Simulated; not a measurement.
## 2H-TaSSe monolayer in a perpendicular field

What dipole does a perpendicular field induce in the 2H-TaSSe monolayer? A positive field points along +c.

Calculated with an electronic-structure code; plane-wave DFT, PBE-D3(BJ), built-in PAW (set soft_1); PAW set soft_1.

### 1. The structure

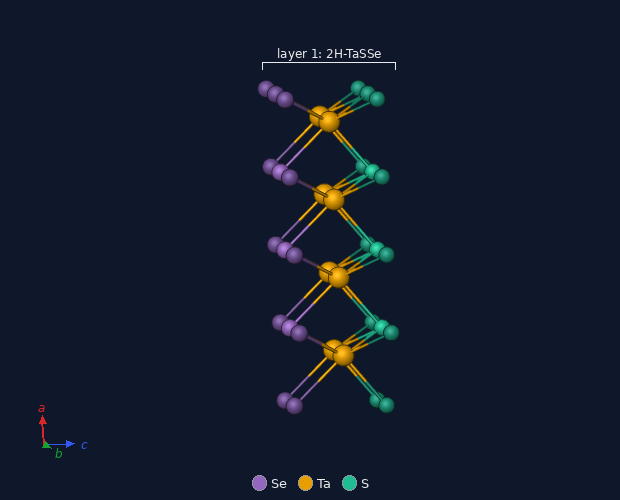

Start, viewed from the side, with the c axis across the page; selenium purple, tantalum orange, sulfur teal. 3×1×1 cells are drawn. Some periodic images of atoms are drawn too.

The cell holds 3 atoms: 1 Se, 1 Ta and 1 S. Cell: a = 3.405 Å, b = 3.405 Å, c = 38.225 Å, α = 90.0°, β = 90.0°, γ = 120.0°. Vacuum lies along c.

Structure file:

```cif
data_structure
_symmetry_space_group_name_H-M 'P 1'
_symmetry_Int_Tables_number 1
_cell_length_a 3.4050
_cell_length_b 3.4050
_cell_length_c 38.2245
_cell_angle_alpha 90.000
_cell_angle_beta 90.000
_cell_angle_gamma 120.000
_cell_volume 383.80
loop_
_atom_site_label
_atom_site_type_symbol
_atom_site_fract_x
_atom_site_fract_y
_atom_site_fract_z
_atom_site_occupancy
Se1 Se 0.33333 0.66667 0.45259 1
Ta2 Ta 0.00000 0.00000 0.50290 1
S3 S 0.33333 0.66667 0.54741 1
```

### 2. Relaxing the slab

The starting cell is a guess, so the in-plane lattice and the atoms are relaxed first, with the slab cut off from its images along the normal.

input.yaml

```yaml
crystal:
  lattice:
    - [3.405, 0.0, 0.0]
    - [-1.7025, 2.9488164999, 0.0]
    - [0.0, 0.0, 38.2245384125]
  atoms:
    - { symbol: Se, position: [0.3333333333, 0.6666666667, 0.4525888531] }
    - { symbol: Ta, position: [0.0, 0.0, 0.5028961436], spin: 1.0 }
    - { symbol: S, position: [0.3333333333, 0.6666666667, 0.5474111469] }
  periodic: [true, true, false]
magnetization:
  spin_polarized: true
kpoints:
  mp_grid: { grid: [12, 12, 1] }
hamiltonian:
  xc: pbe
  dispersion: d3bj
  pseudopotentials: { kind: paw, paw: { folder: soft_1 } }
scf:
  occupations: { method: fermi_dirac, width: 0.05 }
  convergence: { dr2_threshold: 1.0e-09 }
relax:
  f_tol: 0.004
  max_steps: 90
  cell: {}
output:
  write_potential: true
  write_density: true
  volumetric_format: npy
```

Run with:

```bash
> dft run input.yaml --threads 2 --pin off --max-ram 3072MiB --backend cpu --events-out ev --progress --plain --runs-dir out
```

Numbers of over 12 decimals in the logs are rounded to 6 here.

Output:

```text
Warning: relax.cell: scf.convergence.dr2_threshold = 1e-9 eV is looser than the 1.6161350882e-10 eV advised for a relaxation that steers and ends on the stress (1e-10 eV for each atom of the cell: 3, times the square of relax.cell.stress_2d_tol = 0.05 N/m over 13.6 Å (the atoms' height at the walk's start and 5 Å past either face), 3.670e-2 GPa, over a crystal's default 0.05). What an SCF threshold leaves in a stress goes as its square root, and in the free energy as the threshold itself, and one threshold admits the most on a small cell: [figures from the program's tests cut] Set scf.convergence.dr2_threshold to 1.6161350882e-10 eV or tighter. [rest of the remark cut]
Engine: dft, aarch64-unknown-linux-gnu
Pseudopotentials: kind: paw
Pseudopotential: Se, paw, valence charge 16, recommended cutoff 420 eV (normal), soft_1/Se.paw
Pseudopotential: Ta, paw, valence charge 13, recommended cutoff 420 eV (normal), soft_1/Ta.paw
Pseudopotential: S, paw, valence charge 6, recommended cutoff 420 eV (normal), soft_1/S.paw
Functional definition: PBE
  parameter kappa = 0.804
  parameter beta = 0.066725
  exchange = pbe_x(kappa = kappa, mu = beta*pi^2/3)
  correlation = pbe_c(beta = beta)
Crystal: 3 atoms, lattice volume = 383.802 Å³
Basis set: ecut = 420 eV, 7495 PW (Γ), exchange–correlation on 48×48×512 points (8 copies of the dense FFT grid, shifted against one another)
Bands: 22, of which v1, the nominal top of the filled ones, is band 18 counted from 1 (17 counted from 0)
Symmetry: 6 space group operations
Space group: P3m1 (ITA 156), of the structure as read, at distance tolerance 7.3e-5 Å
Magnetic group: BNS 156.49 (UNI 1279), of the structure as read, at distance tolerance 7.3e-5 Å
k-points: 19 of 144 (time reversal used)
Non-local potential: Se, projectors of the file, l = 0: 2, l = 1: 2, l = 2: 3, l = 3: 1
Non-local potential: Ta, projectors of the file, l = 0: 3, l = 1: 2, l = 2: 2, l = 3: 1
Non-local potential: S, projectors of the file, l = 0: 2, l = 1: 2, l = 2: 1
PAW form: soft (Blöchl's): semilocal exchange-correlation on the pseudo side does not see the compensation charge
PAW one-centre angular grid: Se, 590 points (default); XC on 64 Gauss nodes
PAW one-centre angular grid: Ta, 590 points (default); XC on 64 Gauss nodes
PAW one-centre angular grid: S, 110 points (default); XC on 64 Gauss nodes
Initial density: superposition of atomic densities (neutral atoms: chi_scale 0, normalization atom)
Starting moments: Σ|m| = 1 μB on 1 of 3 sites
Initial wavefunctions: pseudopotential atomic-orbital guess
Functional: x = pbe(κ = 0.804, μ = 0.219515), c = pbe(β = 0.066725)
SCF iter   1: F=—  HF=-16307.944906 eV  |F-HF|=—  |Δ(HF+E_count)|=         —  Δρ=9.57e-3 (↑9.57e-3 ↓7.91e-3)  dr2=1.77e0  dr2_m=2.74e-2  M=0.719 μB ∫|m|=0.804 μB  β_m=0.30  ethr=3.10e-3  ⟨swp⟩=16.3  Hψ=7142  notcnv=0
Mixer restart at iter 1: flushing history
preconditioner: auto → LDOS  [metal: Δε(μ)=0.079 eV  Ē_g=8.139 eV  σ=0.050 eV  W_gap=0.33  n_scr=22 (ndim 8)  ℏωp=7.8 eV  f_vac=0.797  D(μ)=1.46/eV (n_scr^D=10)]
spin=Collinear: LDOS preconditioning applied to the charge; magnetization (m = ρ↑ − ρ↓) channel mixes plain (no charge-response kernel on spin).
SCF iter   2: F=—  HF=-16307.628909 eV  |F-HF|=—  |Δ(HF+E_count)|=   3.16e-1  Δρ=6.32e-3 (↑6.32e-3 ↓5.26e-3)  dr2=6.78e-1  dr2_m=1.40e-2  M=0.719 μB ∫|m|=0.793 μB  β_m=0.51  ethr=3.10e-3  ⟨swp⟩=3.1  Hψ=1539  notcnv=0
SCF iter   3: F=—  HF=-16307.522645 eV  |F-HF|=—  |Δ(HF+E_count)|=   1.06e-1  Δρ=1.86e-3 (↑1.77e-3 ↓1.86e-3)  dr2=2.64e-2  dr2_m=1.68e-3  M=0.702 μB ∫|m|=0.741 μB  β_m=0.70  ethr=1.94e-3  ⟨swp⟩=3.4  Hψ=1734  notcnv=0
SCF iter   4: F=—  HF=-16307.534489 eV  |F-HF|=—  |Δ(HF+E_count)|=         —  Δρ=1.13e-3 (↑1.13e-3 ↓5.51e-4)  dr2=7.69e-3  dr2_m=1.77e-3  M=0.628 μB ∫|m|=0.647 μB  β_m=0.70  ethr=7.55e-5  ⟨swp⟩=3.5  Hψ=2098  notcnv=0
SCF iter   5: F=—  HF=-16307.533357 eV  |F-HF|=—  |Δ(HF+E_count)|=   1.13e-3  Δρ=4.00e-4 (↑2.97e-4 ↓4.00e-4)  dr2=4.77e-4  dr2_m=3.80e-4  M=0.611 μB ∫|m|=0.626 μB  β_m=0.80  ethr=2.20e-5  ⟨swp⟩=2.8  Hψ=1666  notcnv=0
SCF iter   6: F=—  HF=-16307.533712 eV  |F-HF|=—  |Δ(HF+E_count)|=   3.55e-4  Δρ=2.44e-4 (↑2.44e-4 ↓2.30e-4)  dr2=1.27e-4  dr2_m=1.87e-4  M=0.588 μB ∫|m|=0.600 μB  β_m=0.90  ethr=1.36e-6  ⟨swp⟩=4.1  Hψ=1991  notcnv=0
SCF iter   7: F=—  HF=-16307.534073 eV  |F-HF|=—  |Δ(HF+E_count)|=   3.61e-4  Δρ=1.38e-4 (↑1.38e-4 ↓1.26e-4)  dr2=3.61e-5  dr2_m=5.59e-5  M=0.550 μB ∫|m|=0.559 μB  β_m=0.95  ethr=3.62e-7  ⟨swp⟩=3.5  Hψ=1928  notcnv=0
SCF iter   8: F=—  HF=-16307.534280 eV  |F-HF|=—  |Δ(HF+E_count)|=   2.07e-4  Δρ=8.60e-5 (↑7.70e-5 ↓8.60e-5)  dr2=1.40e-5  dr2_m=2.19e-5  M=0.513 μB ∫|m|=0.520 μB  β_m=0.80  ethr=1.03e-7  ⟨swp⟩=3.9  Hψ=2013  notcnv=0
SCF iter   9: F=—  HF=-16307.534491 eV  |F-HF|=—  |Δ(HF+E_count)|=   2.12e-4  Δρ=5.41e-5 (↑5.10e-5 ↓5.41e-5)  dr2=9.20e-6  dr2_m=8.42e-6  M=0.456 μB ∫|m|=0.463 μB  β_m=0.99  ethr=4.00e-8  ⟨swp⟩=5.0  Hψ=2285  notcnv=0
SCF iter  10: F=—  HF=-16307.534614 eV  |F-HF|=—  |Δ(HF+E_count)|=   1.23e-4  Δρ=3.72e-5 (↑3.72e-5 ↓2.92e-5)  dr2=6.41e-6  dr2_m=2.96e-6  M=0.389 μB ∫|m|=0.395 μB  β_m=0.99  ethr=2.63e-8  ⟨swp⟩=4.9  Hψ=2411  notcnv=0
SCF iter  11: F=—  HF=-16307.534648 eV  |F-HF|=—  |Δ(HF+E_count)|=   3.43e-5  Δρ=1.75e-5 (↑1.75e-5 ↓1.61e-5)  dr2=3.16e-6  dr2_m=6.37e-7  M=0.347 μB ∫|m|=0.353 μB  β_m=1.00  ethr=1.83e-8  ⟨swp⟩=4.3  Hψ=2171  notcnv=0
SCF iter  12: F=—  HF=-16307.534657 eV  |F-HF|=—  |Δ(HF+E_count)|=   8.39e-6  Δρ=6.46e-6 (↑5.23e-6 ↓6.46e-6)  dr2=3.20e-7  dr2_m=3.96e-8  M=0.322 μB ∫|m|=0.326 μB  β_m=0.91  ethr=9.02e-9  ⟨swp⟩=4.4  Hψ=2149  notcnv=0
SCF iter  13: F=—  HF=-16307.534657 eV  |F-HF|=—  |Δ(HF+E_count)|=   8.89e-7  Δρ=2.58e-6 (↑2.58e-6 ↓2.34e-6)  dr2=8.64e-8  dr2_m=7.20e-9  M=0.316 μB ∫|m|=0.320 μB  β_m=0.83  ethr=9.13e-10  ⟨swp⟩=4.6  Hψ=2246  notcnv=0
SCF iter  14: F=—  HF=-16307.534658 eV  |F-HF|=—  |Δ(HF+E_count)|=   2.38e-7  Δρ=9.87e-7 (↑9.87e-7 ↓8.92e-7)  dr2=7.05e-9  dr2_m=1.51e-9  M=0.314 μB ∫|m|=0.318 μB  β_m=0.84  ethr=2.47e-10  ⟨swp⟩=3.5  Hψ=1947  notcnv=0
SCF iter  15: F=—  HF=-16307.534658 eV  |F-HF|=—  |Δ(HF+E_count)|=   5.75e-8  Δρ=2.46e-7 (↑2.42e-7 ↓2.46e-7)  dr2=5.84e-10  dr2_m=1.46e-10  M=0.313 μB ∫|m|=0.317 μB  β_m=0.83  ethr=2.01e-11  ⟨swp⟩=4.7  Hψ=2259  notcnv=0
SCF iter  16: F=-16307.534658 eV  HF=-16307.534658 eV  |F-HF|=1.75e-9  |Δ(HF+E_count)|=   5.48e-9  Δρ=9.76e-8 (↑8.04e-8 ↓9.76e-8)  dr2=1.99e-10  dr2_m=1.38e-11  M=0.313 μB ∫|m|=0.317 μB  ethr=1.67e-12  ⟨swp⟩=9.4  Hψ=6849  notcnv=0
[...]
the starting moments were not kept: the SCF closed with an absolute magnetisation of 6.2e-6 μB, where they sum to 1 μB in size (1 site). That is at most 0.1 of that sum. Measured as dr2_m measures the in/out step, that magnetisation stands 4.8e-12 eV from none, at or under the dr2_threshold of 1.0e-9 eV: it is no larger than a step whose dr2_m would equal this threshold.
SCF 3 converged in 11 iterations: F = -16308.107667 eV  dr2 = 5.57e-11
relax step   3: F+E_penalty+E_count = -16308.10766697 eV  Δ(F+E_penalty+E_count) = -6.919e-3 eV  max|allowed force component| = 7.992e-2 eV/Å  Δτ_max = 0.0092 Å  P = +0.110 N/m  Ω = 376.629 Å³  energy of the carried Pulay correction = +1.337e-4 eV  fix = [c, alpha, beta]  reactions: c +0.000 N/m  (11 SCF iters, accepted)
[...]
relax step   4: F+E_penalty+E_count = -16308.10785957 eV  Δ(F+E_penalty+E_count) = -1.926e-4 eV  max|allowed force component| = 9.934e-3 eV/Å  Δτ_max = 0.0029 Å  P = -0.001 N/m  Ω = 376.922 Å³  energy of the carried Pulay correction = +1.282e-4 eV  fix = [c, alpha, beta]  reactions: c -0.000 N/m  (9 SCF iters, accepted)
[...]
relax step   5: F+E_penalty+E_count = -16308.10786319 eV  Δ(F+E_penalty+E_count) = -3.623e-6 eV  max|allowed force component| = 4.196e-3 eV/Å  Δτ_max = 0.0008 Å  P = +0.016 N/m  Ω = 376.932 Å³  energy of the carried Pulay correction = +1.280e-4 eV  fix = [c, alpha, beta]  reactions: c +0.000 N/m  (5 SCF iters, accepted)
[...]
relax step   6: F+E_penalty+E_count = -16308.10786299 eV  Δ(F+E_penalty+E_count) = +2.034e-7 eV  max|allowed force component| = 1.217e-4 eV/Å  Δτ_max = 0.0001 Å  P = -0.003 N/m  Ω = 377.003 Å³  energy of the carried Pulay correction = +1.266e-4 eV  fix = [c, alpha, beta]  reactions: c -0.000 N/m  (6 SCF iters, accepted)
Initial wavefunctions: pseudopotential atomic-orbital guess (no wavefunctions were taken with the density)
iter 1 solved again at ethr=2.08e-7 eV; its pass at ethr=3.10e-3 eV (dr2=7.28e-5 eV) is discarded
SCF iter   1: F=—  HF=-16308.107701 eV  |F-HF|=—  |Δ(HF+E_count)|=         —  Δρ=4.79e-6 (↑4.78e-6 ↓4.79e-6)  dr2=5.15e-8  dr2_m=4.10e-11  M=-0.000 μB ∫|m|=0.000 μB  β_m=0.65  ethr=2.08e-7  ⟨swp⟩=7.0  Hψ=11386  notcnv=0
eigensolver tolerance schedule: the retry pair's looser diagonalisation over-reported the residual by 1413.92 of it (diagonalisation noise at 0.10 of the residual, at the tolerance the schedule requests for it); recorded, not acted on — ethr = c·dr2/N_el stays at c = 1.0e-1
spin=Collinear: LDOS preconditioning applied to the charge; magnetization (m = ρ↑ − ρ↓) channel mixes plain (no charge-response kernel on spin).
SCF iter   2: F=—  HF=-16308.107698 eV  |F-HF|=—  |Δ(HF+E_count)|=   3.71e-6  Δρ=1.79e-6 (↑1.78e-6 ↓1.79e-6)  dr2=1.04e-8  dr2_m=2.99e-11  M=-0.000 μB ∫|m|=0.000 μB  β_m=0.58  ethr=1.47e-10  ⟨swp⟩=4.7  Hψ=2583  notcnv=0
SCF iter   3: F=—  HF=-16308.107698 eV  |F-HF|=—  |Δ(HF+E_count)|=   8.23e-9  Δρ=4.49e-7 (↑4.48e-7 ↓4.49e-7)  dr2=1.11e-9  dr2_m=2.05e-11  M=-0.000 μB ∫|m|=0.000 μB  β_m=0.58  ethr=2.96e-11  ⟨swp⟩=3.9  Hψ=1902  notcnv=0
SCF iter   4: F=-16308.107698 eV  HF=-16308.107698 eV  |F-HF|=1.93e-9  |Δ(HF+E_count)|=   3.10e-9  Δρ=1.13e-7 (↑1.13e-7 ↓8.79e-8)  dr2=6.37e-11  dr2_m=7.89e-12  M=-0.000 μB ∫|m|=0.000 μB  ethr=2.86e-12  ⟨swp⟩=12.9  Hψ=7205  notcnv=0
the starting moments were not kept: the SCF closed with an absolute magnetisation of 3.8e-5 μB, where they sum to 1 μB in size (1 site). That is at most 0.1 of that sum. Measured as dr2_m measures the in/out step, that magnetisation stands 1.8e-10 eV from none, at or under the dr2_threshold of 1.0e-9 eV: it is no larger than a step whose dr2_m would equal this threshold.
SCF 7 converged in 4 iterations: F = -16308.107698 eV  dr2 = 6.37e-11
relax step   7: F+E_penalty+E_count = -16308.10769765 eV  Δ(F+E_penalty+E_count) = +1.653e-4 eV  max|allowed force component| = 2.234e-4 eV/Å  Δτ_max = 0.0000 Å  P = +0.000 N/m  Ω = 377.003 Å³  fix = [c, alpha, beta]  reactions: c +0.000 N/m  stress off target by 2.64e-4 N/m on what of the cell is left free  SCF on the basis re-selected at this cell (its energy is not comparable with the rows above)  (4 SCF iters)
basis re-selected at this cell: Δ(F+E_penalty+E_count) = +1.653e-4 eV, ΔP = +0.003 N/m vs the last step (what re-selecting the basis moved, of the pressure what is left beyond the Pulay correction that the steps carried, after the strain that the cell walked since its last selection, with what the two solves' SCF thresholds leave and, on support functions, any second-order correction that the steps lacked; it is no m [...]
WARN: The input density's exchange-correlation potential varies sharply where the density is thin. Do not read a vacuum level from v_tot or v_xc, or from such a field of the output density. On a cell that repeats whose density bears no net charge and no dipole along the vacuum's axis use v_es (v_loc + v_h of the components); under efield.dipole_correction with no amplitude use v_es + v_field, which holds any external [...]
SCF converged after 4 iterations
Magnetization: -0.0000 μB (17.5000 up, 17.5000 down)
Absolute magnetization: 0.0000 μB (∫|ρ↑−ρ↓|, with the PAW one-centre terms)
Spin contamination: 0.0000 ħ² per cell (⟨S²⟩ above its minimum at these occupations)
Per-site moments (μB) at R_I (Å): [(-6.568411225234201e-7, 1.074457), (-1.603668668844795e-5, 1.017715), (-1.9284184863577994e-6, 1.017715)]
Free energy (F): -16308.107698 eV
Harris-Foulkes:  -16308.107698 eV  (|F-HF|=1.93e-9)
Internal energy: -16308.087473 eV  (E = F + TS)
E sigma→0 (E₀):  -16308.097585 eV
Entropy (-TS):   -0.020224 eV (-6.741 meV/atom)
Fermi energy:    -5.573956 eV
--- Per-component energies (eV) ---
  E_band       = -1096.315388
  E_kinetic    = 609.276011
  E_local      = -93864.022334  (includes V_loc(G=0)·N_el)
  E_nonlocal   = -330.809448
  E_hartree    = 46598.504528
  E_xc         = -495.426816
  E_vxc        = -406.944376  (∫ρ·V_xc dr)
  E_paw        = -11043.237179  (= ΣΔE_a)
  E_vpaw       = -300.823535  (= ΣTr[D̂ρ^β])
  E_aug_tail   = -0.000270  (compensation charges beyond the density's cutoff)
  E_ewald      = 42218.532790
  E_disp       = -0.904755  (pairwise vdW)
  E_smearing   = -0.020224  (= −TS)
  E_closure    = 0.000000  (closes the sum)
  Σ components = -16308.107698   (vs F -16308.107698, Δ=0.00e0)
--- Forces (eV/Å), atoms counted from 1 ---
  atom   1  Se     0.00000000    -0.00000000    -0.00018174
  atom   2  Ta    -0.00000000    -0.00000000    -0.00004190
  atom   3  S      0.00000000    -0.00000000     0.00022329
  max |Σ_I F_I| component: 3.44e-7 eV/Å
--- 2D stress c σ (N/m, compression-positive) ---
        0.000264       0.000000       0.000000
        0.000000       0.000264       0.000000
        0.000000       0.000000       0.000000
  P = ½ c Tr σ = 0.0003 N/m
--- Band table (eV; the first three rows and the last of 38) ---
  k-point 0 ↑: bands = [... 14 lower, -7.2976, -6.4311, -6.4311, -4.7069, -2.3104, -2.3104, -2.2036, -2.2036]
  k-point 1 ↑: bands = [... 14 lower, -7.4243, -6.5583, -6.5171, -4.7897, -2.5329, -2.3417, -2.2907, -2.1033]
  k-point 2 ↑: bands = [... 14 lower, -7.8723, -6.7875, -6.7017, -5.1100, -2.8500, -2.4569, -2.2984, -1.6328]
  k-point 18 ↓: bands = [... 14 lower, -9.0303, -8.3813, -7.3712, -4.9423, -3.2891, -1.6281, -1.1291, 0.0521]
  the weakly bound empty levels are not read free of the cell's end (no_gap_told)
--- Relaxed structure (6 steps of the walk, 6 accepted, 1 SCFs on fresh bases) ---
  F+E_penalty+E_count = -16308.10769765 eV   max|allowed force component| = 2.234e-4 eV/Å   (the final SCF, on the basis selected at the relaxed cell)
  cell:  # Å, volume = 377.0029 Å³
    - [3.374706, 0, 0]
    - [-1.687353, 2.922581, 0]
    - [0, 0, 38.2245384125]
  atoms:
    - { symbol: Se, position: [0.333333, 0.666667, 0.457616] }
    - { symbol: Ta, position: [0, -3.7007434155248937e-17, 0.502842] }
    - { symbol: S, position: [0.333333, 0.666667, 0.542438] }
```

Elapsed: 2.1 min, on 2 threads of Arm Neoverse V1, shared host; peak memory 0.73 GiB.

The steps of the relaxation:

```
step  energy less that of the first step (eV)  largest force component (eV/Å)  volume (Å³)
   1                                   0.0000                          2.6000       383.80
   2                                  -0.5661                          0.3881       381.18
   3                                  -0.5730                          0.0799       376.63
   4                                  -0.5732                          0.0099       376.92
   5                                  -0.5732                          0.0042       376.93
   6                                  -0.5732                          0.0001       377.00
  7*                                  -0.5730                          0.0002       377.00
```

Relaxation steps marked * repeat the geometry before them on a plane-wave basis chosen anew for their cell, so energy and pressure can jump there.

The run keeps the 6 symmetry operations that it works with, so distortions that break them were not tested.

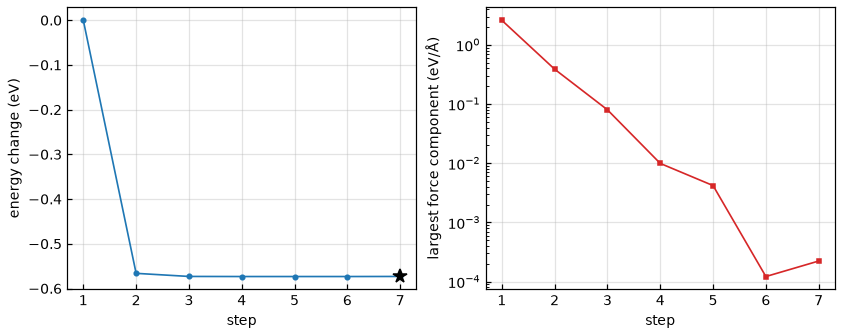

Energy and largest force along the relaxation. Stars mark steps on a basis chosen anew.

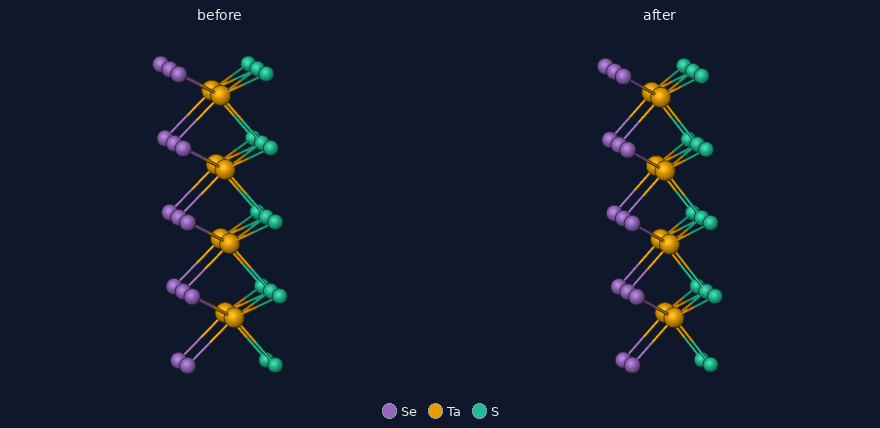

The structure before and after the relaxation, drawn at the same scale.

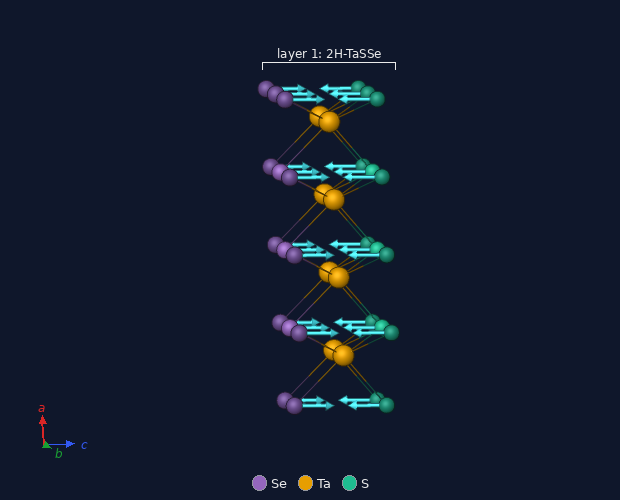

Displacements in the relaxation, exaggerated, measured against the changing cell; the longest in the cell stands for 0.19 Å. 3×1×1 cells are drawn. Some periodic images of atoms are drawn too.

```
cell as run  before  after  change
      a (Å)   3.405  3.375  -0.9 %
      b (Å)   3.405  3.375  -0.9 %
```

The atoms that moved most (Å, along periodic axes as changes of fractional coordinates times the final cell, across vacuum about the mean position):

```
atom     dx     dy      dz  length
 Se1  0.000  0.000   0.192   0.192
  S3  0.000  0.000  -0.190   0.190
```

Final coordinates:

```
Se Ta S
1.0
     3.37471    0.00000    0.00000
    -1.68735    2.92258    0.00000
     0.00000    0.00000   38.22454
Se Ta S
1 1 1
Cartesian
  0.0000 1.9484 17.4922
  0.0000 0.0000 19.2209
  0.0000 1.9484 20.7344
```

Numbers from this step:

| Quantity | Value |
| --- | --- |
| energy at zero smearing | -16308.0976 eV |

The lattice constant a goes from 3.405 to 3.375 Å.

(Continued in part 2 of 2.)

[Logs are printed without paths, hosts, clocks, repeated set-up lines and the standing remarks that a program may print on its own settings, such as how far it seeks lower states.]

[Hosts, paths, dates, database ids (printed as entryN), source tags and the programs' standing remarks are cut or masked in the printed files.]

[Maps of the electrostatic potential energy from the program leave out the sawtooth potential of an applied field or a dipole correction, so their vacuum need not be flat; planar profiles and work functions include it.]
